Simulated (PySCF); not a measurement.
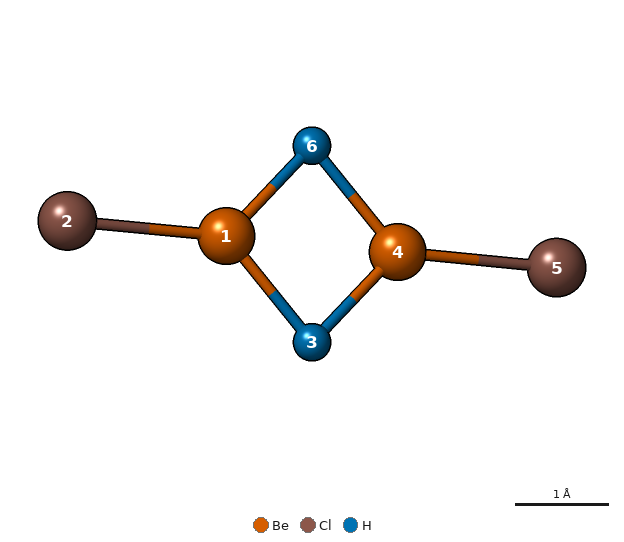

The geometry was computed by an optimisation with PBE0-D3(BJ)/def2-SVP. No frequency run is at hand to confirm it as a minimum.

**How are the neighbours of atom 1 arranged?**

Be1 has 3 neighbours (Cl2 at 1.84, H3 at 1.47, H6 at 1.48 Å); the arrangement is trigonal planar.

**What is the dihedral angle Be1–H3–Be4–Cl5?**

180° in size, that is anti.

Time and hardware: the PBE0-D3(BJ)/def2-SVP geometry optimisation behind this (6 atoms in its input) took 8.2 s of wall time on one thread (processor not recorded).
